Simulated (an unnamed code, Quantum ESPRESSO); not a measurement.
# In2S2, 1 layer: the gap on the mesh at a withheld member of a series

Method. Quantum ESPRESSO 7.5, PBE, SG15 norm-conserving. Cell and atoms are relaxed under PBE (GBRV files) and held. Screened hybrids with norm-conserving files, screening 0.106 per bohr, fixed occupations, a 9×9×1 mesh with exchange on 3×3×1 q points. Levels count from the potential in the middle of the vacuum. The series steps the share of short-range exact exchange (0.25 is HSE06, 0 is PBE).

| share of short-range exact exchange | gap on the mesh (eV) |
| --- | --- |
| 0 | 1.679 |
| 0.1 | 1.991 |
| 0.15 | 2.154 |
| 0.2 | 2.319 |
| 0.25 | 2.485 |
| 0.3 | 2.656 |

**Question.** What is the gap on the mesh at 0.4?

By hand: The rows at 0.25 and 0.3 give a slope of (2.656 − (2.485))/(0.3 − (0.25)) = 3.42, so a straight line gives 2.998 eV. A parabola through these and the row at 0.2 gives 3.013 eV.

**The withheld run.** 3.008 eV. The line misses by −0.010 and the parabola by +0.005 eV. Both misses are under 5 % of the step from the nearer row.

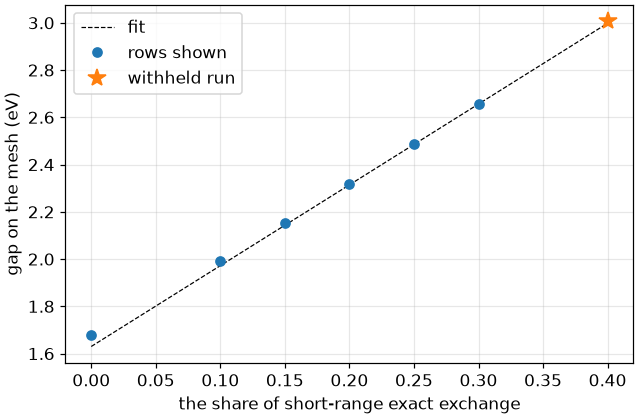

The rows shown, the fit and the withheld run.

Caveats: Gaps are those of the mesh; no spin-orbit coupling; the q mesh was not tested; the geometry stays that of PBE.

Wall times in the study that this comes from, which may hold more runs than are used here (InS, 4 atoms), all on 4 MPI ranks of Arm Neoverse V1, shared host:

| program | run | level | k-mesh | cutoff | runs | wall time |
| --- | --- | --- | --- | --- | --- | --- |
| Quantum ESPRESSO's pw.x | SCF | PBE | 9×9×1 | 60 Ry | 1 | 24 s |
| Quantum ESPRESSO's pp.x | post-processing | PBE | – | – | 1 | 0.8 s |
| Quantum ESPRESSO's pw.x | SCF | screened hybrid | 9×9×1 | 60 Ry | 5 | 1.9 to 3.8 min each |
| Quantum ESPRESSO's pp.x | post-processing | screened hybrid | – | – | 5 | 0.82 to 0.84 s each |
| Quantum ESPRESSO's pw.x | SCF | HSE06 | 9×9×1 | 60 Ry | 1 | 3.3 min |
| Quantum ESPRESSO's pp.x | post-processing | HSE06 | – | – | 1 | 0.84 s |

Each time is that of one step. Some steps read the files of earlier runs, which need not all be listed here.
